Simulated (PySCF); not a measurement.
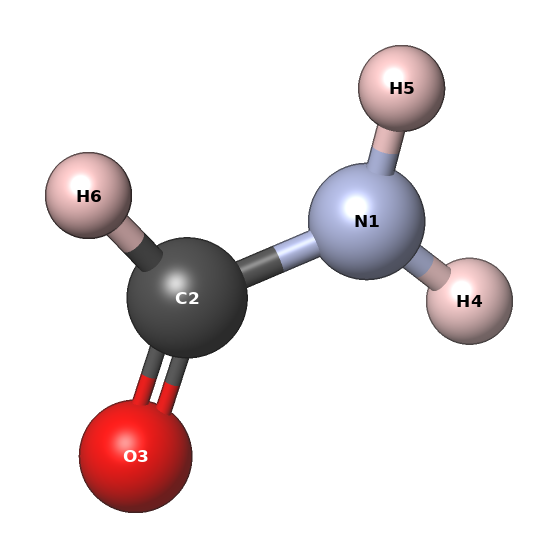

The atoms are numbered. The geometry was computed by an optimisation with PBE0-D3(BJ)/def2-SVP. No frequency run is at hand to confirm it as a minimum.

How are the neighbours of atom 1 arranged?

N1 has 3 neighbours (C2 at 1.35, H4 at 1.01, H5 at 1.01 Å); the arrangement is trigonal planar.

What is the geometry at C2?

C2 has 3 neighbours (N1 at 1.35, O3 at 1.21, H6 at 1.12 Å); the arrangement is trigonal planar.

The PBE0-D3(BJ)/def2-SVP geometry optimisation behind this (6 atoms in its input) took 5.8 s of wall time on one thread (processor not recorded).
